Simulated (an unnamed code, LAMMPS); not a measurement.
# Liquid HfO2 at 3173 K (129 atoms): from LDA to hybrid functionals, part 3 of 4

Wanted: a ladder of functionals for liquid HfO2 at 3173 K (129 atoms) at one geometry.

unnamed code; Kohn-Sham DFT, PBE, PAW (set soft_2), plane waves.

The cell: 43 Hf and 86 O. The starting topology of bonds comes from the classical model. The Brillouin zone is sampled at Γ only, in a cell whose shortest periodic width is 12 Å. The levels lack spin–orbit coupling.

So far. Step 5 (Functional r2SCAN (500 eV)): Forces differ from the reference by 116 meV/Å r.m.s., 8.3 % of their size; the pressure by -4.7 GPa and the gap by +0.22 eV. Step 6 (Functional LDA): Forces differ from the reference by 192 meV/Å r.m.s., 14 % of their size; the pressure by -9.7 GPa and the gap by -0.061 eV.

## (7) Functional PBE0

PBE0 mixes in a quarter of exact exchange at all ranges.

This step: Kohn-Sham DFT, PBE0, PAW (set soft_2), plane waves (unnamed code).

Contents of input.yaml:

```yaml
crystal:
  lattice:
    - [12.2605, 0.0, 0.0]
    - [0.0, 12.2605, 0.0]
    - [0.0, 0.0, 12.2605]
  atoms:
    [... the 129 atom lines of step 3 ...]
kpoints:
  mp_grid: { grid: [1, 1, 1] }
hamiltonian:
  xc: pbe0
scf:
  occupations: { method: fermi_dirac, width: 0.273 }
output:
  forces: true
  stress: true
  populations: true
  dos:
    method: { smearing: { sigma: 0.08 } }
    de: 0.1
    projected: { site_lists: { Hf: [Hf], O: [O] } }
  eigenvalues: true
```

On the command line:

```console
$ dft run input.yaml --threads 6 --pin off --max-ram 102400MiB --backend cuda --events-out ev --progress --plain --runs-dir out
```

Numbers of over 12 decimals in the logs are rounded to 6 here.

The log of the run:

```text
[...]
GPU FFT provider: cuFFT
GPU libraries: cuBLAS 13.8.2, cuFFT 12.4.0, cuSOLVER 12.3.4
Crystal: 129 atoms, lattice volume = 1842.997 Å³
Basis set: ecut = 420 eV, 36041 PW (Γ), exchange–correlation on 180×180×180 points (8 copies of the dense FFT grid, shifted against one another)
Bands: 1038, of which v1, the nominal top of the filled ones, is band 817 counted from 1 (816 counted from 0)
Symmetry: 1 space group operations
[...]
k-points: 1
[...]
GPU buffer pool allocated for 729000 grid points (all kernels)
[...]
SCF iter   1: F=—  HF=-724980.062083 eV  |F-HF|=—  |Δ(HF+E_count)|=         —  Δρ=5.12e-3  dr2=5.61e-1  ethr=1.77e-3  ⟨swp⟩=7.0  Hψ=4318  notcnv=0
[...]
SCF iter  16: F=—  HF=-724980.005788 eV  |F-HF|=—  |Δ(HF+E_count)|=   2.10e-9  Δρ=2.70e-7  dr2=1.38e-9  ethr=2.19e-11 (applied; sched 1.00e-12)  ⟨swp⟩=2.0  Hψ=1909  notcnv=0
SCF iter  17: F=-724980.005788 eV  HF=-724980.005788 eV  |F-HF|=9.31e-10  |Δ(HF+E_count)|=   1.05e-9  Δρ=1.30e-7  dr2=2.18e-10  ethr=2.19e-11 (applied; sched 1.00e-12)  ⟨swp⟩=2.0  Hψ=1909  notcnv=0
SCF 1 converged in 17 iterations: F = -724980.005788 eV  dr2 = 2.18e-10
[...]
GPU FFT provider: cuFFT
GPU libraries: cuBLAS 13.8.2, cuFFT 12.4.0, cuSOLVER 12.3.4
[...]
GPU buffer pool allocated for 729000 grid points (all kernels)
[...]
Exchange kernel: α = 0.2500, full range, Wigner–Seitz truncation, v(0) = 5151.8029 eV·Å³, q-mesh 1×1×1, nearest image of the exchange supercell L = 12.26 Å, pair-density grid 60×60×60, without the augmentation charges, whose exchange is taken in its separable form (sized by the pseudopotential files, [...]
Frozen-core exchange: fock
[...]
SCF iter   1: F=—  HF=-724887.022575 eV  |F-HF|=—  |Δ(HF+E_count)|=         —  Δρ=1.27e-2  dr2=5.09e0  ethr=2.74e-4  ⟨swp⟩=5.0  Hψ=5013  notcnv=0
[...]
SCF iter   8: F=—  HF=-724884.973077 eV  |F-HF|=—  |Δ(HF+E_count)|=   2.91e-3  Δρ=3.04e-4  dr2=1.79e-3  ethr=4.17e-8  ⟨swp⟩=5.0  Hψ=3510  notcnv=0
SCF iter   9: F=-724884.972586 eV  HF=-724884.972661 eV  |F-HF|=7.54e-5  |Δ(HF+E_count)|=   4.16e-4  Δρ=8.15e-5  dr2=1.53e-4  ethr=4.17e-8  ⟨swp⟩=4.0  Hψ=2118  notcnv=0
SCF 2 stopped early in 9 iterations: F = -724884.972586 eV  dr2 = 1.53e-4
[...]
hybrid outer 1: dexx = +1.154e0 eV, tail = 2.45e-2 eV
GPU FFT provider: cuFFT
GPU libraries: cuBLAS 13.8.2, cuFFT 12.4.0, cuSOLVER 12.3.4
GPU buffer pool allocated for 729000 grid points (all kernels)
[...]
Frozen-core exchange: fock
SCF iter   1: F=—  HF=-724884.927581 eV  |F-HF|=—  |Δ(HF+E_count)|=         —  Δρ=1.83e-4  dr2=5.47e-4  ethr=7.51e-6  ⟨swp⟩=10.0  Hψ=2157  notcnv=0
[...]
SCF iter   6: F=—  HF=-724884.927699 eV  |F-HF|=—  |Δ(HF+E_count)|=   4.92e-7  Δρ=7.38e-6  dr2=1.33e-6  ethr=1.14e-10  ⟨swp⟩=5.0  Hψ=2270  notcnv=0  defer=1
SCF iter   7: F=-724884.927699 eV  HF=-724884.927699 eV  |F-HF|=4.82e-8  |Δ(HF+E_count)|=   2.94e-7  Δρ=1.62e-6  dr2=1.36e-7  ethr=7.57e-11  ⟨swp⟩=4.0  Hψ=1972  notcnv=0
SCF 3 stopped early in 7 iterations: F = -724884.927699 eV  dr2 = 1.36e-7
[...]
GPU FFT provider: cuFFT
GPU libraries: cuBLAS 13.8.2, cuFFT 12.4.0, cuSOLVER 12.3.4
GPU buffer pool allocated for 729000 grid points (all kernels)
[...]
Frozen-core exchange: fock
SCF iter   1: F=—  HF=-724884.927687 eV  |F-HF|=—  |Δ(HF+E_count)|=         —  Δρ=2.79e-6  dr2=1.20e-7  ethr=9.14e-10  ⟨swp⟩=20.0  Hψ=3746  notcnv=5  reapply=1
[...]
SCF iter   5: F=-724884.927687 eV  HF=-724884.927687 eV  |F-HF|=4.66e-10  |Δ(HF+E_count)|=  5.82e-10  Δρ=1.22e-7  dr2=3.81e-10  ethr=2.33e-11 (applied; sched 1.00e-12)  ⟨swp⟩=2.0  Hψ=1871  notcnv=0
SCF 4 converged in 5 iterations: F = -724884.927687 eV  dr2 = 3.81e-10
[...]
Free energy (F): -724884.927687 eV
Frozen-core exchange: fock
[...]
Internal energy: -724884.870670 eV  (E = F + TS)
E sigma→0 (E₀):  -724884.899179 eV
Entropy (-TS):   -0.057016 eV (-0.442 meV/atom)
Fermi energy:    12.091482 eV
[...]
Σ components = -724884.927687   (vs F -724884.927687, Δ=1.16e-10)
--- Forces (eV/Å), atoms counted from 1 ---
  atom   1  Hf    -0.50585646    -2.91923817    -1.93266727
  atom   2  Hf     0.48997154     0.13889334     0.79871006
  atom   3  Hf    -2.37524184     0.57646764     1.84540050
  atom   4  Hf    -0.17904206     4.50357534     0.07237582
[...]
atom 129  O     -0.65598457    -1.26883259     1.22608428
  max |Σ_I F_I| component: 6.94e-5 eV/Å
--- Stress (GPa, compression-positive) ---
      -16.308336      -0.771711      -0.532547
       -0.771711     -12.625083      -0.636649
       -0.532547      -0.636649     -13.223376
  P = ⅓ Tr σ = -14.0523 GPa (-140.523 kbar)
--- Band table (eV) ---
[...]
--- Löwdin populations: 129 sites ---
  site symbol       q [e]
     0     Hf     24.4477
     1     Hf     24.2950
     2     Hf     24.2722
[...]
128      O      6.7155
  spilling = 0.003300 (of n_electrons = 1634.000000)
```

Elapsed: 2.5 min, on 1 × NVIDIA H100 80GB HBM3 with 6 threads of AMD EPYC 7R13 (Zen 3), shared host; peak memory 9.3 GiB.

That memory is the host's; the program planned up to 9.5 GiB on the GPU.

Forces differ from the reference by 205 meV/Å r.m.s., 15 % of their size; the pressure by -4.7 GPa and the gap by +1.7 eV. It took 2.5 min and 38 cycles; the reference's time can't be set against it, since the two runs asked for unlike analyses.

## (8) Functional PBEsol

PBEsol restores the gradient expansion of exchange for slowly varying densities and usually gives shorter bonds in solids than PBE.

This step: Kohn-Sham DFT, PBEsol, PAW (set soft_2), plane waves (unnamed code).

input.yaml, as its differences from that of step 7:

```diff
@@ -10,3 +10,3 @@
 hamiltonian:
-  xc: pbe0
+  xc: pbesol
 scf:
```

The log of the run:

```text
[...]
GPU FFT provider: cuFFT
GPU libraries: cuBLAS 13.8.2, cuFFT 12.4.0, cuSOLVER 12.3.4
Crystal: 129 atoms, lattice volume = 1842.997 Å³
Basis set: ecut = 420 eV, 36041 PW (Γ), exchange–correlation on 180×180×180 points (8 copies of the dense FFT grid, shifted against one another)
Bands: 1038, of which v1, the nominal top of the filled ones, is band 817 counted from 1 (816 counted from 0)
Symmetry: 1 space group operations
[...]
k-points: 1
[...]
GPU buffer pool allocated for 729000 grid points (all kernels)
[...]
SCF iter   1: F=—  HF=-719107.065293 eV  |F-HF|=—  |Δ(HF+E_count)|=         —  Δρ=1.73e-2  dr2=5.36e0  ethr=1.77e-3  ⟨swp⟩=5.0  Hψ=3196  notcnv=0
[...]
SCF iter  12: F=—  HF=-719106.024694 eV  |F-HF|=—  |Δ(HF+E_count)|=   4.34e-7  Δρ=5.99e-6  dr2=7.08e-7  ethr=5.33e-11  ⟨swp⟩=2.0  Hψ=1890  notcnv=0
SCF iter  13: F=-719106.024694 eV  HF=-719106.024694 eV  |F-HF|=1.37e-8  |Δ(HF+E_count)|=   6.88e-8  Δρ=1.61e-6  dr2=6.76e-8  ethr=6.12e-12  ⟨swp⟩=2.0  Hψ=3479  notcnv=0
SCF 1 converged in 13 iterations: F = -719106.024694 eV  dr2 = 6.76e-8
[...]
SCF converged after 13 iterations
Free energy (F): -719106.024694 eV
[...]
Internal energy: -719104.936294 eV  (E = F + TS)
E sigma→0 (E₀):  -719105.480494 eV
Entropy (-TS):   -1.088400 eV (-8.437 meV/atom)
Fermi energy:    12.152944 eV
[...]
Σ components = -719106.024694   (vs F -719106.024694, Δ=0.00e0)
--- Forces (eV/Å), atoms counted from 1 ---
  atom   1  Hf    -0.52574112    -2.56083502    -1.65750311
  atom   2  Hf     0.48391874     0.14127879     0.62644043
  atom   3  Hf    -2.28804228     0.65893073     1.52727681
  atom   4  Hf    -0.21445537     4.14036590     0.03969428
[...]
atom 129  O     -0.72597608    -1.10622340     1.27217670
  max |Σ_I F_I| component: 5.67e-5 eV/Å
--- Stress (GPa, compression-positive) ---
      -16.661541      -0.751916      -0.490149
       -0.751916     -13.183925      -0.609211
       -0.490149      -0.609211     -13.667614
  P = ⅓ Tr σ = -14.5044 GPa (-145.044 kbar)
--- Band table (eV) ---
[...]
--- Löwdin populations: 129 sites ---
  site symbol       q [e]
     0     Hf     24.6272
     1     Hf     24.4984
     2     Hf     24.4822
[...]
128      O      6.6275
  spilling = 0.003013 (of n_electrons = 1634.000000)
```

Elapsed: 7 s, on 1 × NVIDIA H100 80GB HBM3 with 6 threads; peak memory 1.5 GiB.

That memory is the host's; the program planned up to 6.7 GiB on the GPU.

Forces differ from the reference by 98 meV/Å r.m.s., 7.0 % of their size; the pressure by -5.1 GPa and the gap by -0.032 eV.

## (9) Functional B3LYP

B3LYP mixes in a fifth of exact exchange at all ranges, with LYP correlation.

This step: Kohn-Sham DFT, B3LYP, PAW (set soft_2), plane waves (unnamed code).

input.yaml, as its differences from that of step 8:

```diff
@@ -10,3 +10,3 @@
 hamiltonian:
-  xc: pbesol
+  xc: b3lyp
 scf:
```

The log of the run:

```text
[...]
GPU FFT provider: cuFFT
GPU libraries: cuBLAS 13.8.2, cuFFT 12.4.0, cuSOLVER 12.3.4
Crystal: 129 atoms, lattice volume = 1842.997 Å³
Basis set: ecut = 420 eV, 36041 PW (Γ), exchange–correlation on 180×180×180 points (8 copies of the dense FFT grid, shifted against one another)
Bands: 1038, of which v1, the nominal top of the filled ones, is band 817 counted from 1 (816 counted from 0)
Symmetry: 1 space group operations
[...]
k-points: 1
[...]
GPU buffer pool allocated for 729000 grid points (all kernels)
[...]
SCF iter   1: F=—  HF=-725759.799759 eV  |F-HF|=—  |Δ(HF+E_count)|=         —  Δρ=1.93e-2  dr2=5.47e0  ethr=1.77e-3  ⟨swp⟩=7.0  Hψ=4208  notcnv=0
[...]
SCF iter  17: F=—  HF=-725758.567491 eV  |F-HF|=—  |Δ(HF+E_count)|=   2.56e-9  Δρ=2.49e-7  dr2=1.12e-9  ethr=2.19e-11 (applied; sched 1.00e-12)  ⟨swp⟩=2.0  Hψ=1909  notcnv=0
SCF iter  18: F=-725758.567491 eV  HF=-725758.567491 eV  |F-HF|=4.66e-10  |Δ(HF+E_count)|=   1.86e-9  Δρ=1.07e-7  dr2=1.50e-10  ethr=2.19e-11 (applied; sched 1.00e-12)  ⟨swp⟩=2.0  Hψ=1909  notcnv=0
SCF 1 converged in 18 iterations: F = -725758.567491 eV  dr2 = 1.50e-10
[...]
GPU FFT provider: cuFFT
GPU libraries: cuBLAS 13.8.2, cuFFT 12.4.0, cuSOLVER 12.3.4
[...]
GPU buffer pool allocated for 729000 grid points (all kernels)
[...]
Frozen-core exchange: fock
[...]
SCF iter   1: F=—  HF=-725706.488551 eV  |F-HF|=—  |Δ(HF+E_count)|=         —  Δρ=1.15e-2  dr2=4.26e0  ethr=2.29e-4  ⟨swp⟩=5.0  Hψ=4901  notcnv=0
[...]
SCF iter   8: F=—  HF=-725704.809505 eV  |F-HF|=—  |Δ(HF+E_count)|=   1.14e-3  Δρ=2.21e-4  dr2=9.08e-4  ethr=3.87e-8  ⟨swp⟩=7.0  Hψ=2866  notcnv=0
SCF iter   9: F=-725704.809280 eV  HF=-725704.809313 eV  |F-HF|=3.27e-5  |Δ(HF+E_count)|=   1.92e-4  Δρ=6.65e-5  dr2=9.00e-5  ethr=3.87e-8  ⟨swp⟩=4.0  Hψ=2010  notcnv=0
SCF 2 stopped early in 9 iterations: F = -725704.809280 eV  dr2 = 9.00e-5
[...]
hybrid outer 1: dexx = +6.075e-1 eV, tail = 1.06e-2 eV
GPU FFT provider: cuFFT
GPU libraries: cuBLAS 13.8.2, cuFFT 12.4.0, cuSOLVER 12.3.4
GPU buffer pool allocated for 729000 grid points (all kernels)
[...]
Frozen-core exchange: fock
SCF iter   1: F=—  HF=-725704.785847 eV  |F-HF|=—  |Δ(HF+E_count)|=         —  Δρ=1.21e-4  dr2=2.31e-4  ethr=3.25e-6  ⟨swp⟩=12.0  Hψ=2164  notcnv=0
[...]
SCF iter   9: F=—  HF=-725704.785885 eV  |F-HF|=—  |Δ(HF+E_count)|=   2.44e-9  Δρ=2.94e-7  dr2=1.19e-9  ethr=2.30e-11 (applied; sched 1.00e-12)  ⟨swp⟩=2.0  Hψ=1877  notcnv=0
SCF iter  10: F=-725704.785885 eV  HF=-725704.785885 eV  |F-HF|=1.40e-9  |Δ(HF+E_count)|=   1.86e-9  Δρ=2.95e-7  dr2=1.49e-9  ethr=2.30e-11 (applied; sched 1.00e-12)  ⟨swp⟩=2.0  Hψ=1877  notcnv=0
SCF 3 converged in 10 iterations: F = -725704.785885 eV  dr2 = 1.49e-9
[...]
GPU FFT provider: cuFFT
GPU libraries: cuBLAS 13.8.2, cuFFT 12.4.0, cuSOLVER 12.3.4
GPU buffer pool allocated for 729000 grid points (all kernels)
[...]
Frozen-core exchange: fock
SCF iter   1: F=—  HF=-725704.785881 eV  |F-HF|=—  |Δ(HF+E_count)|=         —  Δρ=1.51e-6  dr2=3.49e-8  ethr=2.36e-10  ⟨swp⟩=20.0  Hψ=3784  notcnv=6  reapply=1
[...]
SCF iter   4: F=-725704.785881 eV  HF=-725704.785881 eV  |F-HF|=5.82e-10  |Δ(HF+E_count)|=   1.25e-8  Δρ=1.94e-7  dr2=6.31e-10  ethr=2.30e-11 (applied; sched 1.00e-12)  ⟨swp⟩=2.0  Hψ=1877  notcnv=0
SCF 4 converged in 4 iterations: F = -725704.785881 eV  dr2 = 6.31e-10
[...]
Free energy (F): -725704.785881 eV
Frozen-core exchange: fock
[...]
Internal energy: -725704.672382 eV  (E = F + TS)
E sigma→0 (E₀):  -725704.729132 eV
Entropy (-TS):   -0.113499 eV (-0.880 meV/atom)
Fermi energy:    12.247353 eV
[...]
Σ components = -725704.785881   (vs F -725704.785881, Δ=-1.16e-10)
--- Forces (eV/Å), atoms counted from 1 ---
  atom   1  Hf    -0.54133403    -2.97733048    -1.97875573
  atom   2  Hf     0.49329884     0.17387946     0.85699575
  atom   3  Hf    -2.39839204     0.64013476     1.94079641
  atom   4  Hf    -0.29542169     4.75504471     0.04612715
[...]
atom 129  O     -0.72661872    -1.26539041     1.35384140
  max |Σ_I F_I| component: 7.45e-5 eV/Å
--- Stress (GPa, compression-positive) ---
      -12.346525      -0.764406      -0.619307
       -0.764406      -8.650715      -0.629833
       -0.619307      -0.629833      -9.287595
  P = ⅓ Tr σ = -10.0949 GPa (-100.949 kbar)
--- Band table (eV) ---
[...]
--- Löwdin populations: 129 sites ---
  site symbol       q [e]
     0     Hf     24.4611
     1     Hf     24.3142
     2     Hf     24.2968
[...]
128      O      6.7147
  spilling = 0.003066 (of n_electrons = 1634.000000)
```

Wall time 2.7 min (1 × NVIDIA H100 80GB HBM3 with 6 threads); peak memory 9.3 GiB; 12 min of CPU time.

That memory is the host's; the program planned up to 9.5 GiB on the GPU.

Forces differ from the reference by 178 meV/Å r.m.s., 13 % of their size; the pressure by -0.74 GPa and the gap by +1.3 eV. It took 2.7 min and 41 cycles; the reference's time can't be set against it, since the two runs asked for unlike analyses.

## (10) Other settings

Changed here: crystal.symmetry.detect = false, hamiltonian.pseudopotentials.kind = "nc" and scf.algorithm = "density_mixing".

This step: Kohn-Sham DFT, PBE, norm-conserving pseudopotentials, plane waves (unnamed code).

Contents of input.yaml:

```yaml
crystal:
  lattice:
    - [12.2605, 0.0, 0.0]
    - [0.0, 12.2605, 0.0]
    - [0.0, 0.0, 12.2605]
  atoms:
    [... the 129 atom lines of step 3 ...]
  symmetry: { detect: false }
kpoints:
  mp_grid: { grid: [1, 1, 1] }
hamiltonian:
  xc: pbe
  pseudopotentials: { kind: nc }
scf:
  occupations: { method: fermi_dirac, width: 0.273 }
  algorithm: density_mixing
output:
  forces: true
  stress: true
  populations: intrinsic
  dos:
    method: { smearing: { sigma: 0.15 } }
    de: 0.1
    projected: { site_lists: { Hf: [Hf], O: [O] } }
  eigenvalues: true
```

The log of the run:

```text
[...]
GPU FFT provider: cuFFT
GPU libraries: cuBLAS 13.8.2, cuFFT 12.4.0, cuSOLVER 12.3.4
Crystal: 129 atoms, lattice volume = 1842.997 Å³
Basis set: ecut = 1240 eV, 182771 PW (Γ), exchange–correlation on 288×288×288 points (8 copies of the dense FFT grid, shifted against one another)
Bands: 1038, of which v1, the nominal top of the filled ones, is band 817 counted from 1 (816 counted from 0)
Symmetry: 1 space group operations
k-points: 1
[...]
GPU buffer pool allocated for 2985984 grid points (all kernels)
[...]
SCF iter   1: F=—  HF=-351470.801705 eV  |F-HF|=—  |Δ(HF+E_count)|=         —  Δρ=1.23e-1  dr2=2.90e2  ethr=3.10e-3  ⟨swp⟩=6.0  Hψ=4177  notcnv=0
[...]
SCF iter  16: F=—  HF=-351401.177241 eV  |F-HF|=—  |Δ(HF+E_count)|=   2.15e-7  Δρ=3.55e-6  dr2=2.20e-7  ethr=6.12e-12  ⟨swp⟩=12.0  Hψ=4297  notcnv=0
SCF iter  17: F=-351401.177241 eV  HF=-351401.177241 eV  |F-HF|=1.11e-8  |Δ(HF+E_count)|=   1.61e-7  Δρ=1.46e-6  dr2=3.77e-8  ethr=6.12e-12  ⟨swp⟩=3.0  Hψ=4651  notcnv=0
SCF 1 converged in 17 iterations: F = -351401.177241 eV  dr2 = 3.77e-8
SCF converged after 17 iterations
Free energy (F): -351401.177241 eV
[...]
Internal energy: -351400.135132 eV  (E = F + TS)
E sigma→0 (E₀):  -351400.656187 eV
Entropy (-TS):   -1.042109 eV (-8.078 meV/atom)
Fermi energy:    12.832164 eV
[...]
Σ components = -351401.177241   (vs F -351401.177241, Δ=0.00e0)
--- Forces (eV/Å), atoms counted from 1 ---
  atom   1  Hf    -0.57335729    -2.65604944    -1.76263685
  atom   2  Hf     0.51255204     0.18099557     0.64402871
  atom   3  Hf    -2.30648709     0.66980996     1.67837647
  atom   4  Hf    -0.33069344     4.44350609     0.05384210
[...]
atom 129  O     -0.80657426    -1.11111027     1.43369256
  max |Σ_I F_I| component: 5.55e-5 eV/Å
--- Stress (GPa, compression-positive) ---
      -11.467870      -0.735725      -0.595491
       -0.735725      -8.007908      -0.604990
       -0.595491      -0.604990      -8.569436
  P = ⅓ Tr σ = -9.3484 GPa (-93.484 kbar)
--- Band table (eV) ---
[...]
--- intrinsic populations: 129 sites ---
  site symbol       q [e]
     0     Hf     24.6219
     1     Hf     24.4826
     2     Hf     24.4705
[...]
128      O      6.6885
  spilling = 0.000000 (of n_electrons = 1634.000000)
```

The job ended after 15 s (1 × NVIDIA H100 80GB HBM3 with 6 threads; peak memory 2.7 GiB).

That memory is the host's; the program planned up to 19.2 GiB on the GPU.

Forces differ from the reference by 8.7 meV/Å r.m.s., 0.62 % of their size. It took 15 s and 17 cycles; the reference's time can't be set against it, since the two runs asked for unlike analyses.

## (11) The ladder side by side

Each row is set against the plane-wave reference (Kohn-Sham DFT, PBE, PAW (set soft_2), plane waves; r.m.s. force component 1.40 eV/Å). Times are for 1 × NVIDIA H100 80GB HBM3 with 6 threads of AMD EPYC 7R13 (Zen 3), shared host. The reference's time includes grids, which some other runs skip.

| run | Δ force, r.m.s. (meV/Å) | share of r.m.s. force (%) | Δ pressure (GPa) | Δ gap (eV) | cycles | time | host memory (GiB) | planned on the GPU (GiB) |
| --- | --- | --- | --- | --- | --- | --- | --- | --- |
| reference | - | - | - | - | 13 | 6.2 s | 1.4 | 6.7 |
| functional HSE06 | 199 | 14.2 | -4.68 | 0.971 | 37 | 2.4 min | 9.3 | 9.5 |
| functional r2SCAN (500 eV) | 116 | 8.29 | -4.69 | 0.222 | 12 | 7.1 s | 1.5 | 7.9 |
| functional LDA | 192 | 13.6 | -9.66 | -0.0608 | 13 | 5.2 s | 1.5 | 6.8 |
| functional PBE0 | 205 | 14.6 | -4.69 | 1.69 | 38 | 2.5 min | 9.3 | 9.5 |
| functional PBEsol | 98.0 | 6.98 | -5.15 | -0.0316 | 13 | 7 s | 1.5 | 6.7 |
| functional B3LYP | 178 | 12.7 | -0.738 | 1.28 | 41 | 2.7 min | 9.3 | 9.5 |
| crystal.symmetry.detect = false, hamiltonian.pseudopotentials.kind = "nc" and scf.algorithm = "density_mixing" | 8.71 | 0.620 | 0.009 | -0.0017 | 17 | 15 s | 2.7 | 19 |

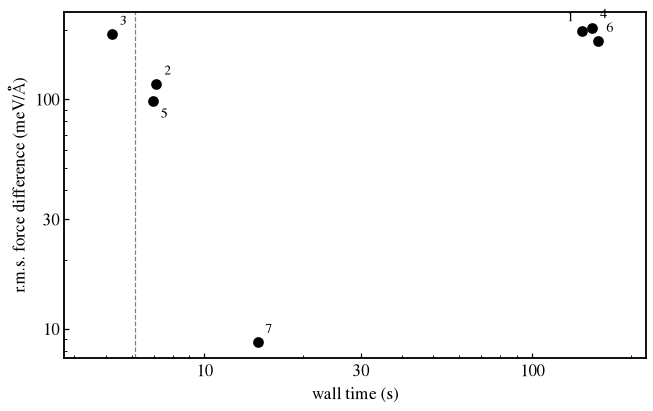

Force difference from the reference against wall time; the dashed line marks the reference's time. Points: 1 functional HSE06; 2 functional r2SCAN (500 eV); 3 functional LDA; 4 functional PBE0; 5 functional PBEsol; 6 functional B3LYP; 7 crystal.symmetry.detect = false, hamiltonian.pseudopotentials.kind = "nc" and scf.algorithm = "density_mixing".

[end of part 3 of 4]

[Logs are printed without paths, hosts, clocks, repeated set-up lines and the standing remarks that a program may print on its own settings, such as how far it seeks lower states.]

[Hosts, paths, dates, database ids (printed as entryN), source tags and the programs' standing remarks are cut or masked in the printed files.]
